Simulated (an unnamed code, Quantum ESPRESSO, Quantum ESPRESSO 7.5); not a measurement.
# honeycomb CdO, 1 layer in a field-effect set-up

Wanted: induced charge and band edges of honeycomb CdO, 1 layer beside a charged plate.

Calculated with Quantum ESPRESSO 7.5; plane-wave DFT, PBE, GBRV ultrasoft pseudopotentials (geometry by the unnamed code with PAW datasets; geometry under PBE).

## Step 1: Set-up

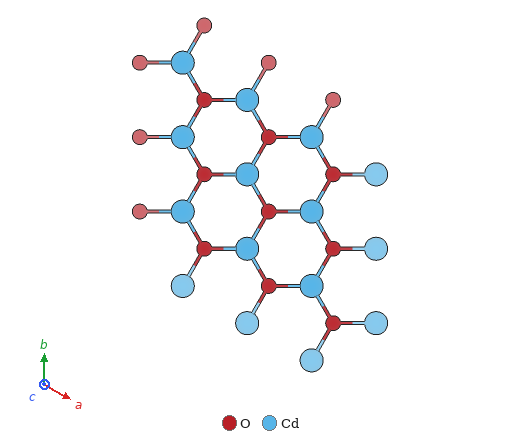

The starting structure, seen from above (oxygen red, cadmium blue). 3×3×1 cells are drawn. Some periodic images of atoms are drawn too.

The cell holds 2 atoms: 1 O and 1 Cd. Cell: a = 3.680 Å, b = 3.680 Å, c = 22.000 Å, α = 90.0°, β = 90.0°, γ = 120.0°. It derives from CdO. Vacuum lies along c.

This sheet is a model structure: its symmetry is held, and its stability is not tested here.

## Step 2: Relaxation with the unnamed code

A relaxation in the unnamed code fixes the structure of this slab for the runs on it.

File input.yaml:

```yaml
crystal:
  lattice:
    - [3.68, 0.0, 0.0]
    - [-1.84, 3.1869734859, 0.0]
    - [0.0, 0.0, 22.0]
  atoms:
    - { symbol: O, position: [0.6666666667, 0.3333333333, 0.5] }
    - { symbol: Cd, position: [0.3333333333, 0.6666666667, 0.5] }
kpoints:
  mp_grid: { grid: [12, 12, 1] }
hamiltonian:
  xc: pbe
scf:
  occupations: { method: fermi_dirac, width: 0.05 }
  convergence: { dr2_threshold: 1.0e-08 }
efield:
  axis: 3
  dipole_correction: true
  ramp_position: 0.97
  ramp_width: 0.04
relax:
  f_tol: 0.01
  cell: { fix: [c, alpha, beta] }
output:
  write_potential: true
  write_density: true
  volumetric_format: npy
```

On the command line:

```bash
$ dft run input.yaml --threads 4 --pin off --max-ram 8192MiB --backend cpu --events-out ev --progress --plain --runs-dir out
```

Numbers of over 12 decimals in the logs are rounded to 6 here.

Output:

```text
Warning: relax.cell: scf.convergence.dr2_threshold = 1e-8 eV is looser than the 2e-10 eV advised for a relaxation that steers and ends on the stress (1e-10 eV for each atom of the cell: 2). What an SCF threshold leaves in a stress goes as its square root, and in the free energy as the threshold itself, and one threshold admits the most on a small cell: [figures from the program's tests cut] Set scf.convergence.dr2_threshold to 2e-10 eV or tighter. The threshold is an SCF's pass mark: one that does not reach it within its budget of iterations ends unconverged, or closes short of it on a stop that the run arms, and scf.convergence.dr2_threshold's page says what that costs each kind of run
Engine: dft, aarch64-unknown-linux-gnu
Pseudopotentials: kind: paw
Pseudopotential: O, paw, valence charge 6, recommended cutoff 420 eV (normal), O.paw
Pseudopotential: Cd, paw, valence charge 20, recommended cutoff 420 eV (normal), Cd.paw
Functional definition: PBE
  parameter kappa = 0.804
  parameter beta = 0.066725
  exchange = pbe_x(kappa = kappa, mu = beta*pi^2/3)
  correlation = pbe_c(beta = beta)
Crystal: 2 atoms, lattice volume = 258.017 Å³
Basis set: ecut = 420 eV, 5065 PW (Γ), exchange–correlation on 50×50×300 points (8 copies of the dense FFT grid, shifted against one another)
Bands: 17, of which v1, the nominal top of the filled ones, is band 13 counted from 1 (12 counted from 0)
Symmetry: 6 space group operations
k-points: 19 of 144 (time reversal used)
Non-local potential: O, projectors of the file, l = 0: 2, l = 1: 2, l = 2: 1
Non-local potential: Cd, projectors of the file, l = 0: 3, l = 1: 2, l = 2: 2, l = 3: 1
PAW form: soft (Blöchl's): semilocal exchange-correlation on the pseudo side does not see the compensation charge
PAW one-centre angular grid: O, 110 points (default); XC on 64 Gauss nodes
PAW one-centre angular grid: Cd, 590 points (default); XC on 64 Gauss nodes
Initial density: superposition of atomic densities (neutral atoms: chi_scale 0, normalization atom), corrected by the library's trained network
Initial wavefunctions: pseudopotential atomic-orbital guess
Functional: x = pbe(κ = 0.804, μ = 0.219515), c = pbe(β = 0.066725)
SCF iter   1: F=—  HF=-8820.901513 eV  |F-HF|=—  |Δ(HF+E_count)|=         —  Δρ=1.70e-3  dr2=4.14e-3  ethr=1.77e-3  p=0.000 e·Å  D=1.92e-7 V/Å  ΔV_dip=-0.00 eV  dr2_dipole=9.74e-11  V_vac-E_F(+/−)=4.44/4.44 eV  ⟨swp⟩=5.9  Hψ=1706  notcnv=0
efield: sawtooth ramp at fractional position 0.9700 (set: `efield.ramp_position`, or a place that a band, a saddle search or an elastic batch's reference lends), width 0.0400; the density the first Hamiltonian is built on has a dipole p = 0.000 e·Å; the dipole correction subtracts the counter field D = 1.92e-7 V/Å, which shifts the + side's vacuum level by -0.00 eV against the − side's; the planar-averaged density in the ramp window peaks in size at 1.7e-7 e/Å³
preconditioner: auto → none  [insulator: Δε(μ)=0.768 eV  Ē_g=11.619 eV  σ=0.050 eV  W_gap=1.00  n_scr=12 (ndim 8)  ℏωp=9.8 eV  f_vac=0.824  D(μ)=0.00/eV (n_scr^D=0)  ε∞_Penn≈1.7]
SCF iter   2: F=—  HF=-8820.901553 eV  |F-HF|=—  |Δ(HF+E_count)|=   3.95e-5  Δρ=7.86e-4  dr2=8.81e-4  ethr=1.59e-5  p=-0.000 e·Å  D=-5.65e-6 V/Å  ΔV_dip=0.00 eV  dr2_dipole=1.98e-10  V_vac-E_F(+/−)=4.57/4.57 eV  ⟨swp⟩=2.1  Hψ=624  notcnv=0
SCF iter   3: F=—  HF=-8820.902087 eV  |F-HF|=—  |Δ(HF+E_count)|=   5.35e-4  Δρ=6.66e-4  dr2=1.10e-3  ethr=3.39e-6  p=0.000 e·Å  D=5.90e-6 V/Å  ΔV_dip=-0.00 eV  dr2_dipole=2.47e-10  V_vac-E_F(+/−)=4.60/4.60 eV  ⟨swp⟩=2.1  Hψ=572  notcnv=0
SCF iter   4: F=—  HF=-8820.902016 eV  |F-HF|=—  |Δ(HF+E_count)|=   7.11e-5  Δρ=9.29e-5  dr2=2.36e-5  ethr=3.39e-6  p=0.000 e·Å  D=1.77e-6 V/Å  ΔV_dip=-0.00 eV  dr2_dipole=1.50e-11  V_vac-E_F(+/−)=4.64/4.64 eV  ⟨swp⟩=2.4  Hψ=615  notcnv=0
SCF iter   5: F=—  HF=-8820.902059 eV  |F-HF|=—  |Δ(HF+E_count)|=   4.30e-5  Δρ=4.89e-5  dr2=5.15e-6  ethr=9.08e-8  p=-0.000 e·Å  D=-5.53e-6 V/Å  ΔV_dip=0.00 eV  dr2_dipole=2.47e-10  V_vac-E_F(+/−)=4.65/4.65 eV  ⟨swp⟩=2.6  Hψ=581  notcnv=0
SCF iter   6: F=—  HF=-8820.902115 eV  |F-HF|=—  |Δ(HF+E_count)|=   5.52e-5  Δρ=2.20e-5  dr2=1.01e-6  ethr=1.98e-8  p=0.000 e·Å  D=4.30e-6 V/Å  ΔV_dip=-0.00 eV  dr2_dipole=1.18e-10  V_vac-E_F(+/−)=4.65/4.65 eV  ⟨swp⟩=1.8  Hψ=394  notcnv=0
SCF iter   7: F=—  HF=-8820.902114 eV  |F-HF|=—  |Δ(HF+E_count)|=   5.61e-7  Δρ=4.03e-6  dr2=3.08e-8  ethr=3.87e-9  p=-0.000 e·Å  D=-1.91e-6 V/Å  ΔV_dip=0.00 eV  dr2_dipole=3.29e-11  V_vac-E_F(+/−)=4.65/4.65 eV  ⟨swp⟩=2.1  Hψ=407  notcnv=0
SCF iter   8: F=-8820.902114 eV  HF=-8820.902114 eV  |F-HF|=3.41e-9  |Δ(HF+E_count)|=   3.82e-7  Δρ=7.48e-7  dr2=3.58e-9  ethr=3.85e-11  p=0.000 e·Å  D=7.13e-6 V/Å  ΔV_dip=-0.00 eV  dr2_dipole=3.57e-10  V_vac-E_F(+/−)=4.65/4.65 eV  ⟨swp⟩=7.9  Hψ=1737  notcnv=0
SCF 1 converged in 8 iterations: F = -8820.902114 eV  dr2 = 3.58e-9
  greatest PAW one-centre occupation: 1.000 electrons in one spin orbital (limit 2), on the Cd atom at site 1 (counted from 0), in its partial waves of l = 0
relax step   1: F+E_penalty+E_count = -8820.90211437 eV  Δ(F+E_penalty+E_count) = +0.000e0 eV  max|allowed force component| = 3.796e-5 eV/Å  Δτ_max = 0.0000 Å  P = -0.128 GPa  Ω = 258.017 Å³  fix = [c, alpha, beta]  reactions: c -0.000 GPa  (8 SCF iters, accepted)
Crystal: 2 atoms, lattice volume = 256.721 Å³
Basis set: ecut = 420 eV, 5005 PW (Γ), exchange–correlation on 50×50×300 points (8 copies of the dense FFT grid, shifted against one another)
Initial density: handed on by an earlier stage of this run
Initial wavefunctions: those handed on with the density
iter 1 solved again at ethr=1.84e-6 eV; its pass at ethr=3.10e-3 eV (dr2=4.80e-4 eV) is discarded
SCF iter   1: F=—  HF=-8820.903607 eV  |F-HF|=—  |Δ(HF+E_count)|=         —  Δρ=3.75e-4  dr2=3.91e-4  ethr=1.84e-6  p=0.000 e·Å  D=7.13e-6 V/Å  ΔV_dip=-0.00 eV  dr2_dipole=6.64e-10  V_vac-E_F(+/−)=4.65/4.65 eV  ⟨swp⟩=2.1  Hψ=1902  notcnv=0
efield: sawtooth ramp at fractional position 0.9700 (set: `efield.ramp_position`, or a place that a band, a saddle search or an elastic batch's reference lends), width 0.0400; the density the first Hamiltonian is built on has a dipole p = 0.000 e·Å; the dipole correction subtracts the counter field D = 7.13e-6 V/Å, which shifts the + side's vacuum level by -0.00 eV against the − side's; the planar-averaged density in the ramp window peaks in size at 1.5e-6 e/Å³
[...]
preconditioner: auto → none  [insulator: Δε(μ)=0.814 eV  Ē_g=11.746 eV  σ=0.050 eV  W_gap=1.00  n_scr=12 (ndim 8)  ℏωp=9.8 eV  f_vac=0.821  D(μ)=0.00/eV (n_scr^D=0)  ε∞_Penn≈1.7]
SCF iter   2: F=—  HF=-8820.903908 eV  |F-HF|=—  |Δ(HF+E_count)|=   1.89e-5  Δρ=2.27e-4  dr2=1.21e-4  ethr=3.89e-7  p=0.000 e·Å  D=4.12e-6 V/Å  ΔV_dip=-0.00 eV  dr2_dipole=6.70e-11  V_vac-E_F(+/−)=4.61/4.61 eV  ⟨swp⟩=2.0  Hψ=494  notcnv=0
SCF iter   3: F=—  HF=-8820.903878 eV  |F-HF|=—  |Δ(HF+E_count)|=   3.05e-5  Δρ=2.63e-5  dr2=8.09e-7  ethr=3.89e-7  p=0.000 e·Å  D=1.35e-6 V/Å  ΔV_dip=-0.00 eV  dr2_dipole=2.87e-13  V_vac-E_F(+/−)=4.62/4.62 eV  ⟨swp⟩=2.0  Hψ=392  notcnv=0
SCF iter   4: F=—  HF=-8820.903919 eV  |F-HF|=—  |Δ(HF+E_count)|=   4.16e-5  Δρ=4.03e-6  dr2=2.43e-8  ethr=3.11e-9  p=-0.000 e·Å  D=-1.23e-7 V/Å  ΔV_dip=0.00 eV  dr2_dipole=2.07e-11  V_vac-E_F(+/−)=4.62/4.62 eV  ⟨swp⟩=2.0  Hψ=495  notcnv=0
SCF iter   5: F=-8820.903919 eV  HF=-8820.903919 eV  |F-HF|=1.73e-9  |Δ(HF+E_count)|=   7.29e-9  Δρ=1.54e-6  dr2=2.65e-9  ethr=3.85e-11  p=0.000 e·Å  D=2.57e-6 V/Å  ΔV_dip=-0.00 eV  dr2_dipole=9.18e-12  V_vac-E_F(+/−)=4.62/4.62 eV  ⟨swp⟩=7.8  Hψ=1729  notcnv=0
SCF 3 converged in 5 iterations: F = -8820.903919 eV  dr2 = 2.65e-9
relax step   3: F+E_penalty+E_count = -8820.90391923 eV  Δ(F+E_penalty+E_count) = -3.420e-4 eV  max|allowed force component| = 1.447e-5 eV/Å  Δτ_max = 0.0000 Å  P = +0.001 GPa  Ω = 256.069 Å³  energy of the carried Pulay correction = +6.333e-4 eV  fix = [c, alpha, beta]  reactions: c +0.002 GPa  (5 SCF iters, accepted)
Initial wavefunctions: pseudopotential atomic-orbital guess (no wavefunctions were taken with the density)
iter 1 solved again at ethr=4.28e-7 eV; its pass at ethr=3.10e-3 eV (dr2=1.11e-4 eV) is discarded
SCF iter   1: F=—  HF=-8820.903274 eV  |F-HF|=—  |Δ(HF+E_count)|=         —  Δρ=1.92e-5  dr2=1.55e-7  ethr=4.28e-7  p=0.000 e·Å  D=2.57e-6 V/Å  ΔV_dip=-0.00 eV  dr2_dipole=9.05e-12  V_vac-E_F(+/−)=4.62/4.62 eV  ⟨swp⟩=3.4  Hψ=2630  notcnv=0
efield: sawtooth ramp at fractional position 0.9700 (set: `efield.ramp_position`, or a place that a band, a saddle search or an elastic batch's reference lends), width 0.0400; the density the first Hamiltonian is built on has a dipole p = 0.000 e·Å; the dipole correction subtracts the counter field D = 2.57e-6 V/Å, which shifts the + side's vacuum level by -0.00 eV against the − side's; the planar-averaged density in the ramp window peaks in size at 1.5e-6 e/Å³
eigensolver tolerance schedule: the retry pair's looser diagonalisation over-reported the residual by 717.54 of it (diagonalisation noise at 0.11 of the residual, at the tolerance the schedule requests for it); recorded, not acted on — ethr = c·dr2/N_el stays at c = 1.0e-1
preconditioner: auto → none  [insulator: Δε(μ)=0.807 eV  Ē_g=11.739 eV  σ=0.050 eV  W_gap=1.00  n_scr=12 (ndim 8)  ℏωp=9.8 eV  f_vac=0.821  D(μ)=0.00/eV (n_scr^D=0)  ε∞_Penn≈1.7]
SCF iter   2: F=—  HF=-8820.903316 eV  |F-HF|=—  |Δ(HF+E_count)|=   4.22e-5  Δρ=1.05e-5  dr2=1.26e-7  ethr=5.96e-10  p=0.000 e·Å  D=7.82e-7 V/Å  ΔV_dip=-0.00 eV  dr2_dipole=3.85e-12  V_vac-E_F(+/−)=4.62/4.62 eV  ⟨swp⟩=2.9  Hψ=640  notcnv=0
SCF iter   3: F=—  HF=-8820.903317 eV  |F-HF|=—  |Δ(HF+E_count)|=   4.63e-8  Δρ=7.13e-6  dr2=6.02e-8  ethr=4.83e-10  p=0.000 e·Å  D=1.80e-6 V/Å  ΔV_dip=-0.00 eV  dr2_dipole=7.53e-13  V_vac-E_F(+/−)=4.61/4.61 eV  ⟨swp⟩=2.0  Hψ=494  notcnv=0
SCF iter   4: F=-8820.903317 eV  HF=-8820.903317 eV  |F-HF|=9.64e-10  |Δ(HF+E_count)|=   1.28e-8  Δρ=1.29e-6  dr2=1.27e-9  ethr=3.85e-11  p=0.000 e·Å  D=1.70e-6 V/Å  ΔV_dip=-0.00 eV  dr2_dipole=3.46e-13  V_vac-E_F(+/−)=4.62/4.62 eV  ⟨swp⟩=7.2  Hψ=2084  notcnv=0
SCF 4 converged in 4 iterations: F = -8820.903317 eV  dr2 = 1.27e-9
relax step   4: F+E_penalty+E_count = -8820.90331652 eV  Δ(F+E_penalty+E_count) = +6.027e-4 eV  max|allowed force component| = 9.453e-6 eV/Å  Δτ_max = 0.0000 Å  P = -0.002 GPa  Ω = 256.069 Å³  fix = [c, alpha, beta]  reactions: c -0.000 GPa  stress off target by 3.09e-3 GPa on what of the cell is left free  SCF on the basis re-selected at this cell (its energy is not comparable with the rows above)  (4 SCF iters)
basis re-selected at this cell: Δ(F+E_penalty+E_count) = +6.027e-4 eV, ΔP = -0.004 GPa vs the last step (what re-selecting the basis moved, of the pressure what is left beyond the Pulay correction that the steps carried, after the strain that the cell walked since its last selection, with what the two solves' SCF thresholds leave and, on support functions, any second-order correction that the steps lacked; it is no m [...]
WARN: The output density's exchange-correlation potential varies sharply where the density is thin. Do not read a vacuum level from v_tot or v_xc, or from such a field of the output density. On a cell that repeats whose density bears no net charge and no dipole along the vacuum's axis use v_es (v_loc + v_h of the components); under efield.dipole_correction with no amplitude use v_es + v_field, which holds any externa [...]
SCF converged after 4 iterations
Free energy (F): -8820.903317 eV
Harris-Foulkes:  -8820.903317 eV  (|F-HF|=9.64e-10)
Internal energy: -8820.903310 eV  (E = F + TS)
E sigma→0 (E₀):  -8820.903313 eV
Entropy (-TS):   -0.000007 eV (-0.003 meV/atom)
Fermi energy:    -2.835768 eV
Dipole field:    D = 0.000001 V/Å  (p = 0.000001 e·Å, saw-weighted, corrected)
Work function:   Φ+ = 4.6151 eV   Φ− = 4.6152 eV
Levels:          The Fermi level and band energies are counted from a zero that moves with the ramp; work functions are not
--- Per-component energies (eV) ---
  E_band       = -765.101303
  E_kinetic    = 677.674336
  E_local      = -20143.580884  (includes V_loc(G=0)·N_el)
  E_nonlocal   = 82.948357
  E_hartree    = 9754.297082
  E_xc         = -249.034816
  E_vxc        = -313.680573  (∫ρ·V_xc dr)
  E_paw        = -4242.053962  (= ΣΔE_a)
  E_vpaw       = -577.057029  (= ΣTr[D̂ρ^β])
  E_aug_tail   = 0.002401  (compensation charges beyond the density's cutoff)
  E_efield     = 0.000000  (sawtooth field / dipole correction)
  E_vefield    = -0.000006  (∫n·V_field dr)
  E_ewald      = 5298.844177
  E_smearing   = -0.000007  (= −TS)
  E_closure    = 0.000000  (closes the sum)
  Σ components = -8820.903317   (vs F -8820.903317, Δ=0.00e0)
--- Forces (eV/Å), atoms counted from 1 ---
  atom   1  O      0.00000000    -0.00000000     0.00001002
  atom   2  Cd    -0.00000000     0.00000000    -0.00000888
  max |Σ_I F_I| component: 1.14e-6 eV/Å
--- Stress (GPa, compression-positive) ---
       -0.003086       0.000000       0.000000
        0.000000      -0.003086      -0.000000
        0.000000      -0.000000      -0.000294
  P = ⅓ Tr σ = -0.0022 GPa (-0.022 kbar)
--- Band table (eV; the first three rows and the last of 19) ---
  k-point 0: bands = [... 9 lower, -9.6792, -5.0147, -3.2649, -3.2649, -2.4579, 0.8183, 1.6401, 2.1473]
  k-point 1: bands = [... 9 lower, -9.6637, -4.9421, -3.7046, -3.3676, -2.0261, 0.8808, 1.7478, 2.2548]
  k-point 2: bands = [... 9 lower, -9.6227, -4.7438, -4.4271, -3.6473, -1.3162, 1.0644, 2.0688, 2.5760]
  k-point 18: bands = [... 9 lower, -9.0457, -6.4845, -6.0800, -3.7957, 2.5665, 2.8510, 4.2804, 5.0208]
--- Relaxed structure (3 steps of the walk, 3 accepted, 1 SCFs on fresh bases) ---
  F+E_penalty+E_count = -8820.90331652 eV   max|allowed force component| = 9.453e-6 eV/Å   (the final SCF, on the basis selected at the relaxed cell)
  cell:  # Å, volume = 256.0686 Å³
    - [3.666077, 0.0, 0]
    - [-1.833038, 3.174916, 0]
    - [0, 0, 22.0]
  atoms:
    - { symbol: O, position: [0.666667, 0.333333, 0.500000] }
    - { symbol: Cd, position: [0.333333, 0.666667, 0.500000] }
```

The job ended after 4.8 s (4 threads of Arm Neoverse V2, shared host; peak memory 0.51 GiB).

The steps of the relaxation:

| step | energy less that of the first step (eV) | largest force component (eV/Å) | pressure (GPa) | volume (Å³) |
| --- | --- | --- | --- | --- |
| 1 | 0.0000 | 0.0000 | -0.13 | 258.02 |
| 2 | -0.0015 | 0.0000 | -0.04 | 256.72 |
| 3 | -0.0018 | 0.0000 | 0.00 | 256.07 |
| 4* | -0.0012 | 0.0000 | 0.00 | 256.07 |

Relaxation steps marked * repeat the geometry before them on a plane-wave basis chosen anew for their cell, so energy and pressure can jump there.

Forces are held to the 6 operations that the run works with; a distortion that breaks them can't arise in this run.

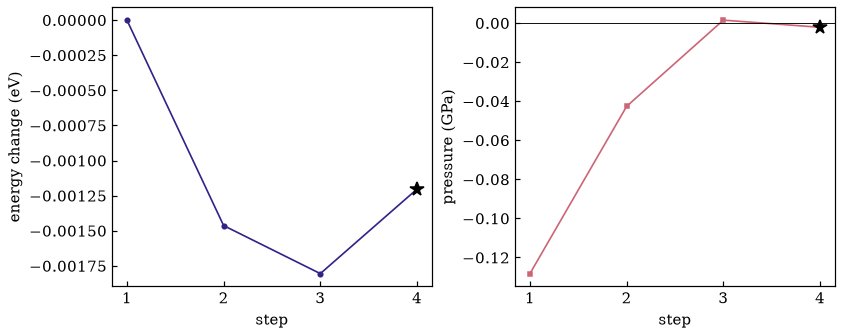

Energy and pressure along the relaxation. Stars mark steps on a basis chosen anew.

| cell as run | before | after | change |
| --- | --- | --- | --- |
| a (Å) | 3.680 | 3.666 | -0.4 % |
| b (Å) | 3.680 | 3.666 | -0.4 % |

Final coordinates:

```xyz
2
Lattice="3.6661 0.0000 0.0000 -1.8330 3.1749 0.0000 0.0000 0.0000 22.0000" Properties=species:S:1:pos:R:3
O     1.8330    1.0583   11.0000
Cd    0.0000    2.1166   11.0000
```

This step gave:

| Item | Value |
| --- | --- |
| free energy | -8820.9033 eV |
| Fermi energy | -2.836 eV |
| gap by band count | 0.8070 eV |
| symmetry operations | 6 |
| dipole along the normal | 1.41e-6 e·Å |
| vacuum level at the upper face over a Fermi level inside the gap | 4.615 eV |
| vacuum level at the lower face over a Fermi level inside the gap | 4.615 eV |

(Part 1 of 7 ends here.)

[Logs are printed without paths, hosts, clocks, repeated set-up lines and the standing remarks that a program may print on its own settings, such as how far it seeks lower states.]

[Hosts, paths, dates, database ids (printed as entryN), source tags and the programs' standing remarks are cut or masked in the printed files.]

[Maps of the electrostatic potential energy from the unnamed code leave out the sawtooth potential of an applied field or a dipole correction, so their vacuum need not be flat; planar profiles and work functions include it.]
